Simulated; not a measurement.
A series of calculations on SiN2H6

Part 1: Relaxation

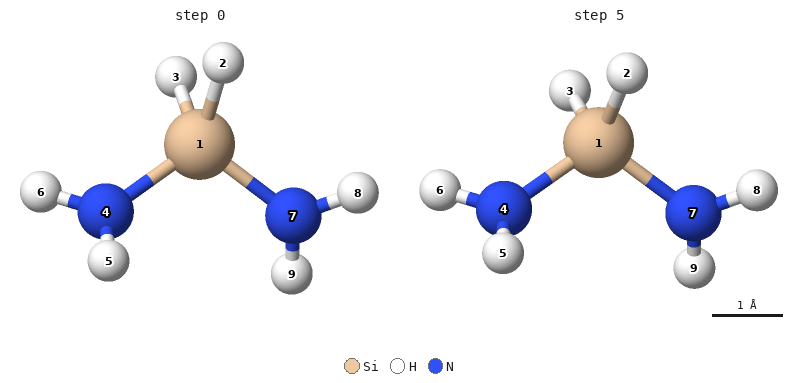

The structure of SiN2H6 before (left) and after (right) a relaxation, at one scale.

The picture is a ball-and-stick view, seen at a tilt.

The run was meant to prepare an end point of a later path (reaction) calculation, from a guessed geometry; whether the relaxed structure still is that end point isn't judged here.

The calculation used RHF/def2-TZVP. Settings: no spin polarisation; force threshold 0.03 eV/Å; at most 50 steps.

Q: What changed between the two?

A: The energy falls by 10.6 kcal/mol in 4 accepted moves (5 points after the start). The largest force component goes from 1.6 to 0.02 eV/Å. The line search rejected the trial step at point 2 of the run, counted from 0. The atom that moves furthest after the best rigid fit is H2 (0.29 Å). By element the largest moves are H 0.29 Å, N 0.05 Å, Si 0.03 Å. Some distances before and after: Si1–H2 1.446 → 1.481 Å, Si1–N4 1.697 → 1.704 Å. Among the angles between lasting bonds that change: H2–Si1–H3 83.7° → 107.4°, H2–Si1–N7 110.1° → 104.2°, H2–Si1–N4 122.0° → 116.2°.

Limits of the set-up: Hartree-Fock leaves out electron correlation.

Part 2: Relaxation

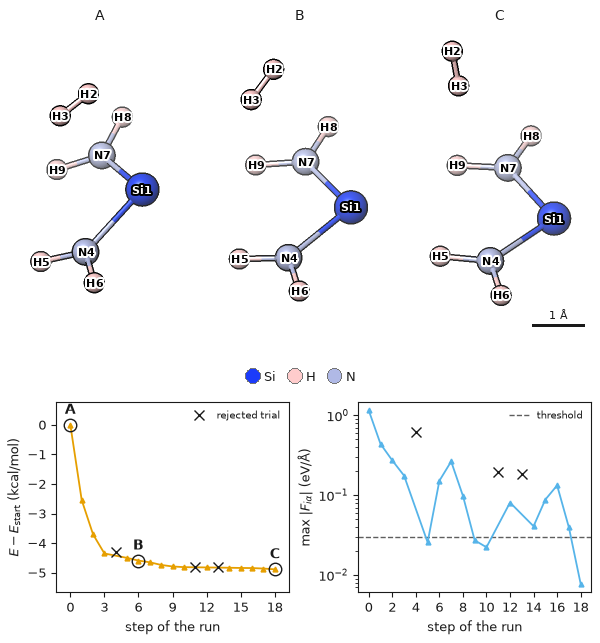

Frames of a relaxation of SiN$_{2}$H$_{6}$, marked on the history of the run. A ball-and-stick model, seen from a free direction.

The run was meant to prepare an end point of a later path (reaction) calculation, from a guessed geometry; whether the relaxed structure still is that end point isn't judged here.

Level of theory: RHF/def2-TZVP. Settings: no spin polarisation; force threshold 0.03 eV/Å; at most 50 steps.

What happens along the run?

Answer. The energy falls by 4.88 kcal/mol in 15 accepted moves (18 points after the start). The largest force component goes from 1.2 to 0.0078 eV/Å. The line search rejected the trial steps at points 4, 11, 13 of the run, counted from 0. The forces were under the threshold at step 5 (counted from 0), but the run went on from there. The atom that moves furthest after the best rigid fit is H2 (1.45 Å). By element the largest moves are H 1.45 Å, Si 0.85 Å, N 0.39 Å. Some distances before and after: H2–H3 0.703 → 0.735 Å. From step 0 to 6: H2 moves most (0.68 Å), energy −4.59 kcal/mol. From step 6 to 18: H2 moves most (0.79 Å), energy −0.30 kcal/mol.

```tsv
step	E − E(0), kcal/mol	largest force component, eV/Å	note
0	0.00	1.1570	
1	-2.54	0.4396	
2	-3.70	0.2731	
3	-4.35	0.1761	
4	-4.31	0.6139	rejected
5	-4.50	0.0257	
6	-4.59	0.1519	
7	-4.64	0.2652	
8	-4.74	0.0983	
9	-4.79	0.0272	
10	-4.81	0.0223	
11	-4.81	0.1973	rejected
12	-4.82	0.0810	
13	-4.82	0.1845	rejected
14	-4.83	0.0409	
15	-4.84	0.0882	
16	-4.84	0.1328	
17	-4.86	0.0395	
18	-4.88	0.0078
```

Limits of the set-up: the start holds two separate molecules, 2.7 Å apart at their closest, whose relative position is a soft coordinate and is computed without a dispersion correction; Hartree-Fock leaves out electron correlation.

Part 3: Path

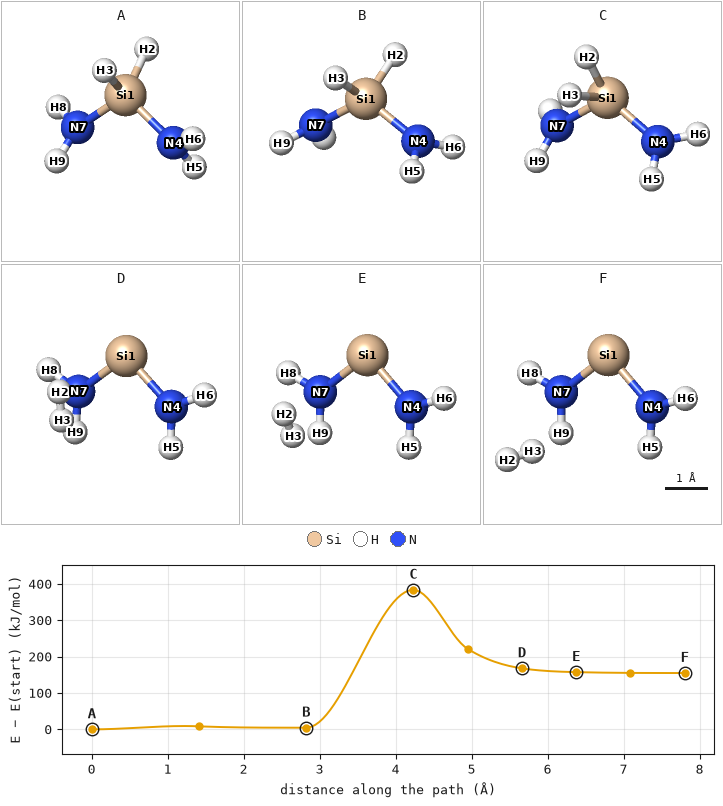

A nudged-elastic-band calculation for SiN₂H₆. Images are numbered from 0 (start) to 8 (end). Frames A to F are images 0, 2, 3, 5, 6, 8. A ball-and-stick model, seen at a tilt.

Method: RHF/def2-TZVP. Set-up: 7 movable images; climbing image; force threshold 0.05 eV/Å; iteration limit 60; starting path through a guess of the saddle point.

Read off the barrier and say what moves.

Answer. The path has more than one stage, and so few images may leave a stage unresolved. Breaking: Si1–H2 (1.48 → 1.51 at the top → 4.95 Å), Si1–H3 (1.48 → 1.69 at the top → 4.30 Å). Forming: H2–H3 (2.39 → 1.08 at the top → 0.74 Å). The highest point, image 3, lies 383.8 kJ/mol above the start and 228.8 kJ/mol above the end; the end is at +155.0 kJ/mol relative to the start. The band converged in 24 iterations. The largest component of the band force went from 99 to 0.015 eV/Å. The climbing image converged on the top of the path. Its vibrational analysis gives one imaginary mode (1628i cm⁻¹), as a transition state must have.

Limits of the set-up: Hartree-Fock leaves out electron correlation.

Cost: 4 timed runs behind this took 3.9 to 92 s of wall time each, on 4 threads of Arm Neoverse V2. Launch command: `dft run input.yaml --threads 4 --pin off --max-ram 5120MiB --backend cpu --events-out ev --progress --plain --runs-dir out`. The hosts were shared with other jobs. The program was a development build.
